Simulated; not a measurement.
GePH$_{5}$Cl$_{2}$: geometry relaxation (part 2 of 2)

GePH$_{5}$Cl$_{2}$; RKS B3LYP/def2-SVP. The input holds or restrains some coordinates. It belongs to a series of runs on one base structure; here: pulled along the bonds that form and break, towards end B.

Geometry of the input (Å):
```
Ge 0.0000  0.0000  0.0000
Cl 0.0000  0.0000  2.5700
Cl 2.0935  0.0000  -0.7393
H  -0.7300  1.2648  -0.5162
H  -0.7300  -1.2648  -0.5162
P  1.3478  2.0326  0.8104
H  2.4401  1.5915  1.6033
H  1.8381  2.7536  -0.3104
H  0.8047  1.2136  2.0743
```

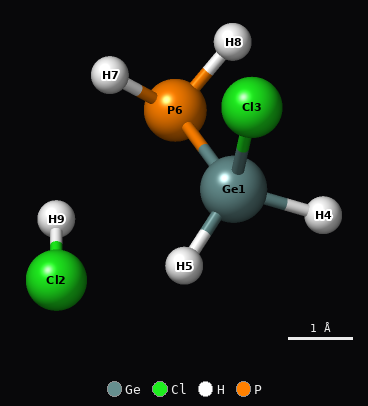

**Figure 1.** The geometry at step 12 of the log (ball-and-stick view, seen at a tilt; atoms are numbered from 1 in the order of the input).

**Trajectory as extended XYZ, continued**
```
9
Properties=species:S:1:pos:R:3:forces:R:3 step=2 energy=-90915.38162
Ge    0.0453    0.0662   -0.1302    0.3345   0.3757   0.5123
Cl   -0.0023   -0.0044    2.7372    0.5773   0.8207  -0.1120
Cl    2.1139   -0.0265   -0.7701    1.6602  -2.4116  -2.7154
H    -0.7431    1.2710   -0.5272   -1.1723   0.3975  -1.2272
H    -0.7257   -1.2624   -0.5100    0.4195   0.2622   0.5572
P     1.3629    2.0593    0.6959   -1.8790   0.2425   5.0407
H     2.4395    1.5981    1.5837    0.1848   0.3618  -1.3345
H     1.8495    2.7671   -0.3300    1.3020   0.6872  -1.6380
H     0.7242    1.1228    2.2266   -1.4270  -0.7361   0.9170
9
Properties=species:S:1:pos:R:3:forces:R:3 step=3 energy=-90915.46359
Ge    0.0888    0.1279   -0.2255   -0.1153  -0.6882   0.8909
Cl   -0.0062   -0.0100    2.8710    0.1546   0.2105   0.0239
Cl    2.1396   -0.0550   -0.8074    1.9664  -2.3700  -2.8100
H    -0.7608    1.2816   -0.5493   -1.4313   0.8228  -1.5785
H    -0.7166   -1.2528   -0.5025    0.6892   0.7116   0.5773
P     1.3520    2.0798    0.6041   -2.2518  -0.0739   6.8111
H     2.4321    1.6055    1.5611   -0.4442   0.5521  -1.6710
H     1.8748    2.7786   -0.3644    1.9803   0.9807  -2.6997
H     0.6604    1.0359    2.3887   -0.5478  -0.1455   0.4560
9
Properties=species:S:1:pos:R:3:forces:R:3 step=4 energy=-90916.21694
Ge    0.1420    0.1985   -0.2807   -0.0545  -0.9485   0.5304
Cl   -0.0364   -0.0550    3.0054   -0.1191  -0.2051   0.0537
Cl    2.1907   -0.1194   -0.8880    1.2811  -1.9098  -2.2717
H    -0.7985    1.3022   -0.6024   -1.2401   0.5821  -1.6033
H    -0.6875   -1.2192   -0.4831    0.8814   1.0353   0.7090
P     1.3024    2.1173    0.5639   -1.3867   0.3274   6.1233
H     2.4104    1.6222    1.5108   -0.8149   0.5860  -1.6264
H     1.9210    2.7735   -0.4178    1.4996   0.2516  -2.0565
H     0.6200    0.9714    2.5678   -0.0468   0.2811   0.1415
9
Properties=species:S:1:pos:R:3:forces:R:3 step=5 energy=-90917.70955
Ge    0.2215    0.3002   -0.2878   -0.1708  -0.8054  -0.2881
Cl   -0.0916   -0.1398    3.0872    0.4328   0.6620  -0.2346
Cl    2.2344   -0.2363   -1.0377    0.0174  -0.7383  -1.1429
H    -0.8545    1.3098   -0.7280   -0.3404  -0.0069  -1.2633
H    -0.6038   -1.1242   -0.4086    0.8724   1.0749   0.8406
P     1.2215    2.2086    0.6323    0.3221   0.3571   3.2599
H     2.3791    1.6486    1.4276   -0.8607   0.5060  -0.9938
H     1.9506    2.6875   -0.4675    0.2321  -0.4246  -0.5604
H     0.6070    0.9369    2.7584   -0.5048  -0.6248   0.3827
9
Properties=species:S:1:pos:R:3:forces:R:3 step=6 energy=-90918.53140
Ge    0.2645    0.3796   -0.2928   -0.4111  -0.7766  -0.6671
Cl   -0.1203   -0.1861    3.0721    0.6371   0.9635  -0.0980
Cl    2.2033   -0.2913   -1.1656   -0.2892  -0.1986  -0.6698
H    -0.8619    1.2912   -0.9057    0.3267  -0.2030  -0.7696
H    -0.5113   -1.0255   -0.2685    0.5854   0.7970   0.7591
P     1.1987    2.2348    0.7216    0.5495   0.5135   1.4282
H     2.3681    1.6626    1.3939   -0.4786   0.1551  -0.4658
H     1.9165    2.6050   -0.4692   -0.2132  -0.2866   0.1619
H     0.6065    0.9209    2.8901   -0.7067  -0.9644   0.3211
9
Properties=species:S:1:pos:R:3:forces:R:3 step=7 energy=-90919.02261
Ge    0.2828    0.4146   -0.3142   -0.3690  -0.8416  -0.6376
Cl   -0.1279   -0.1634    3.0476    0.6743   0.9437   0.0957
Cl    2.1362   -0.2704   -1.3138   -0.2117  -0.1054  -0.4513
H    -0.7843    1.2417   -1.0833    0.1751  -0.1350  -0.5749
H    -0.4517   -0.9759   -0.0884    0.4659   0.7849   0.5042
P     1.1723    2.2407    0.7751    0.4052   0.2725   0.9899
H     2.3029    1.5781    1.4024   -0.2793   0.1876  -0.3170
H     1.8933    2.5992   -0.4132   -0.1080  -0.1311   0.1653
H     0.6407    0.9267    2.9638   -0.7525  -0.9756   0.2256
9
Properties=species:S:1:pos:R:3:forces:R:3 step=8 energy=-90919.36154
Ge    0.3012    0.4390   -0.3368   -0.2260  -0.6934  -0.7894
Cl   -0.1481   -0.1453    3.0194    0.6699   0.8978   0.3184
Cl    2.0542   -0.2737   -1.4708   -0.0892  -0.0615  -0.2168
H    -0.7118    1.1636   -1.2526    0.0540  -0.0289  -0.2476
H    -0.3849   -0.8946    0.0803    0.2482   0.4663   0.3068
P     1.1603    2.2167    0.8368    0.3090   0.2853   0.5849
H     2.2975    1.5227    1.3878   -0.1656   0.0826  -0.1855
H     1.8585    2.6287   -0.3434   -0.0343   0.0049   0.1278
H     0.6373    0.9342    3.0552   -0.7660  -0.9530   0.1014
9
Properties=species:S:1:pos:R:3:forces:R:3 step=9 energy=-90919.49780
Ge    0.3351    0.4522   -0.3641   -0.2429  -0.5189  -0.8296
Cl   -0.1673   -0.1531    2.9802    0.5901   0.8920   0.5247
Cl    1.9961   -0.2945   -1.6050   -0.0426  -0.0135  -0.0544
H    -0.6911    1.1092   -1.3150    0.0095  -0.0083  -0.0774
H    -0.2946   -0.8129    0.2389    0.1190   0.1718   0.0883
P     1.1686    2.1916    0.8742    0.3050   0.2898   0.3124
H     2.3097    1.4656    1.3481   -0.0407   0.0424  -0.0679
H     1.8469    2.6750   -0.2878    0.0077   0.0920   0.1018
H     0.5608    0.9581    3.1065   -0.7051  -0.9471   0.0021
9
Properties=species:S:1:pos:R:3:forces:R:3 step=10 energy=-90919.55305
Ge    0.3482    0.4267   -0.4076   -0.1572  -0.4149  -0.7586
Cl   -0.1577   -0.0823    2.9525    0.3792   0.7662   0.6968
Cl    1.9502   -0.2792   -1.7402   -0.0005  -0.0118  -0.0549
H    -0.7162    1.0777   -1.3206   -0.0163  -0.0414   0.0139
H    -0.1967   -0.8421    0.2619    0.0413   0.1198  -0.0150
P     1.1918    2.0991    0.9123    0.3042   0.4044   0.3548
H     2.3653    1.3770    1.2888   -0.0223  -0.0241  -0.0001
H     1.8390    2.7365   -0.1829    0.0174   0.0896  -0.0866
H     0.4403    1.0780    3.2118   -0.5459  -0.8879  -0.1504
9
Properties=species:S:1:pos:R:3:forces:R:3 step=11 energy=-90919.53490 accepted=F
Ge    0.3741    0.4309   -0.4014   -0.2425  -0.3813  -0.8374
Cl   -0.1164   -0.1269    2.9559    0.3687   1.4930   0.8472
Cl    1.9111   -0.2791   -1.8118   -0.0108   0.0325   0.0250
H    -0.7267    1.0653   -1.2843   -0.0028  -0.0203   0.0516
H    -0.1408   -0.8244    0.3055    0.0330   0.0246  -0.0457
P     1.2428    2.0758    0.9362    0.4067   0.3572   0.2134
H     2.4239    1.3249    1.2297   -0.0263   0.0730   0.0275
H     1.8380    2.7675   -0.1636   -0.0077   0.0250   0.0267
H     0.2582    1.1573    3.2096   -0.5183  -1.6037  -0.3083
9
Properties=species:S:1:pos:R:3:forces:R:3 step=12 energy=-90919.56562
Ge    0.3607    0.4250   -0.3988   -0.1692  -0.3922  -0.7987
Cl   -0.1568   -0.0996    2.9583    0.3233   0.8677   0.6855
Cl    1.9289   -0.2689   -1.7789   -0.0067  -0.0046  -0.0411
H    -0.7297    1.0722   -1.2849   -0.0035  -0.0323   0.0341
H    -0.1620   -0.8444    0.2811    0.0388   0.0779  -0.0121
P     1.2319    2.0852    0.9176    0.2587   0.4027   0.3666
H     2.4054    1.3528    1.2781   -0.0117   0.0425  -0.0707
H     1.8359    2.7567   -0.1860    0.0543   0.0064  -0.0043
H     0.3498    1.1123    3.1895   -0.4839  -0.9681  -0.1593
9
Properties=species:S:1:pos:R:3:forces:R:3 step=13 energy=-90919.56954
Ge    0.3719    0.4238   -0.3879   -0.1784  -0.3716  -0.8637
Cl   -0.1532   -0.1212    2.9649    0.2892   1.0737   0.6832
Cl    1.9069   -0.2635   -1.8107   -0.0165   0.0123  -0.0147
H    -0.7419    1.0657   -1.2485    0.0045  -0.0171   0.0411
H    -0.1344   -0.8447    0.2979    0.0382   0.0245   0.0063
P     1.2616    2.0766    0.9245    0.2964   0.4170   0.3420
H     2.4458    1.3484    1.2513   -0.0055   0.0266  -0.0354
H     1.8479    2.7669   -0.1794    0.0103  -0.0096   0.0141
H     0.2596    1.1393    3.1639   -0.4383  -1.1557  -0.1729
9
Properties=species:S:1:pos:R:3:forces:R:3 step=14 energy=-90919.60094
Ge    0.4032    0.4091   -0.3694   -0.2050  -0.4003  -0.8416
Cl   -0.2703   -0.0798    2.9647    0.2262   1.0345   0.5981
Cl    1.8509   -0.1868   -1.9237   -0.0453   0.0355   0.0188
H    -0.7963    1.0284   -1.1260    0.0235  -0.0305   0.0542
H     0.0041   -0.8915    0.3298    0.0644   0.0237  -0.0238
P     1.3286    2.0457    0.9385    0.3259   0.4271   0.3216
H     2.5241    1.3156    1.2141    0.0054   0.0304  -0.0217
H     1.8783    2.7653   -0.1668    0.0016  -0.0306   0.0325
H     0.1416    1.1851    3.1149   -0.3968  -1.0898  -0.1382
9
Properties=species:S:1:pos:R:3:forces:R:3 step=15 energy=-90919.61631
Ge    0.4286    0.3973   -0.3551   -0.2265  -0.4156  -0.9026
Cl   -0.3507   -0.0570    2.9630    0.2115   1.1552   0.5612
Cl    1.8021   -0.1461   -2.0050   -0.0996   0.0617   0.1335
H    -0.8165    1.0058   -1.0530    0.0788  -0.0598   0.1191
H     0.0921   -0.9165    0.3567    0.0814   0.0281  -0.0716
P     1.3817    2.0140    0.9590    0.4255   0.4616   0.2115
H     2.6032    1.2999    1.1671   -0.0508   0.0434  -0.0113
H     1.8801    2.7733   -0.1498   -0.0313  -0.0699   0.1027
H     0.0435    1.2207    3.0931   -0.3892  -1.2047  -0.1425
9
Properties=species:S:1:pos:R:3:forces:R:3 step=16 energy=-90919.65616
Ge    0.4508    0.3895   -0.3236   -0.2400  -0.5645  -0.9260
Cl   -0.5355   -0.0018    2.9535    0.3024   1.1029   0.3655
Cl    1.7339   -0.0764   -2.0763   -0.1611   0.1267   0.1772
H    -0.8806    0.9516   -0.9003    0.1864  -0.0923   0.1203
H     0.2558   -0.9704    0.3659    0.0499   0.1370  -0.0342
P     1.4477    1.9933    0.9736    0.6213   0.4106   0.2394
H     2.6885    1.2838    1.1022   -0.1615   0.0533   0.0500
H     1.9250    2.7846   -0.1217   -0.1302  -0.0596   0.0694
H    -0.0214    1.2372    3.0025   -0.4673  -1.1140  -0.0616
9
Properties=species:S:1:pos:R:3:forces:R:3 step=17 energy=-90919.70703
Ge    0.4904    0.3635   -0.2905   -0.1605  -0.4160  -0.6849
Cl   -0.7149    0.0748    2.9107    0.3709   1.0256   0.2420
Cl    1.6330    0.0390   -2.1533   -0.0687   0.0507   0.0773
H    -0.8938    0.8814   -0.7276    0.0102  -0.0188   0.0367
H     0.4205   -1.0071    0.3832    0.0329  -0.0394   0.0198
P     1.5372    1.9493    0.9928    0.2869   0.4145   0.3198
H     2.7797    1.2555    1.0541    0.0423  -0.0118   0.0094
H     1.9168    2.7664   -0.1117   -0.0022   0.0217   0.0015
H    -0.1047    1.2685    2.9181   -0.5118  -1.0266  -0.0216
9
Properties=species:S:1:pos:R:3:forces:R:3 step=18 energy=-90919.73532
Ge    0.5203    0.3364   -0.2625   -0.1727  -0.4020  -0.5700
Cl   -0.8863    0.1628    2.8579    0.4618   0.8947   0.1712
Cl    1.5468    0.1201   -2.2003   -0.0386   0.0095   0.0255
H    -0.9048    0.8181   -0.5846   -0.0002  -0.0247   0.0123
H     0.5575   -1.0489    0.3908    0.0056  -0.0209  -0.0002
P     1.6056    1.9033    1.0097    0.3126   0.4440   0.3614
H     2.8678    1.2409    0.9875    0.0091   0.0033  -0.0075
H     1.9069    2.7789   -0.0749   -0.0098  -0.0106   0.0101
H    -0.1495    1.2794    2.8523   -0.5677  -0.8932  -0.0027
9
Properties=species:S:1:pos:R:3:forces:R:3 step=19 energy=-90919.72144 accepted=F
Ge    0.5523    0.3278   -0.2378   -0.3171  -0.5265  -0.5906
Cl   -1.0503    0.2491    2.8013    0.9147   1.0923   0.1850
Cl    1.4769    0.1536   -2.2318   -0.0017   0.0320   0.0689
H    -0.9023    0.7655   -0.4971    0.0740  -0.0072   0.0335
H     0.6499   -1.0734    0.3886    0.0006   0.0512   0.0014
P     1.6551    1.8832    1.0327    0.4142   0.4138   0.2475
H     2.9322    1.2458    0.9330   -0.0817   0.0583   0.0041
H     1.8853    2.7902   -0.0485   -0.0147  -0.0361   0.0931
H    -0.1348    1.2494    2.8353   -0.9884  -1.0779  -0.0429
9
Properties=species:S:1:pos:R:3:forces:R:3 step=20 energy=-90919.73525
Ge    0.5301    0.3271   -0.2536   -0.2040  -0.4202  -0.5421
Cl   -0.9631    0.2099    2.8247    0.6167   0.9145   0.1937
Cl    1.5251    0.1397   -2.2079   -0.0193  -0.0038  -0.0010
H    -0.9061    0.7912   -0.5481    0.0083  -0.0088   0.0084
H     0.5890   -1.0631    0.3914    0.0129  -0.0056  -0.0014
P     1.6246    1.8900    1.0150    0.3437   0.4506   0.3771
H     2.8980    1.2484    0.9617   -0.0229   0.0051  -0.0155
H     1.8941    2.7877   -0.0606   -0.0205  -0.0224   0.0193
H    -0.1275    1.2604    2.8533   -0.7149  -0.9093  -0.0386
9
Properties=species:S:1:pos:R:3:forces:R:3 step=21 energy=-90919.74753
Ge    0.5497    0.3164   -0.2402   -0.2271  -0.4229  -0.5171
Cl   -1.0420    0.2626    2.7933    0.5973   0.7619   0.1911
Cl    1.4981    0.1470   -2.2184   -0.0042  -0.0018   0.0087
H    -0.8929    0.7775   -0.4994   -0.0001  -0.0037   0.0004
H     0.6278   -1.0777    0.3970    0.0072  -0.0061  -0.0078
P     1.6633    1.8607    1.0347    0.3201   0.4272   0.3595
H     2.9463    1.2549    0.8930   -0.0018   0.0067  -0.0068
H     1.8526    2.8029   -0.0184   -0.0052  -0.0034   0.0070
H    -0.1386    1.2470    2.8341   -0.6862  -0.7580  -0.0350
```

**Results in brief**

- outcome: converged under the restraints of the input
- total energy: −90919.7478 eV
- mean-field energy: −90919.7478 eV
- largest force (length of the vector) at the end, held atoms and coordinates included: 1.023 eV/Å
- hardware: 4 threads of Arm Neoverse V2, 24 GiB of memory available, shared host
- wall time: 44 s (CPU time 2.7 min)
- peak memory: 0.28 GiB
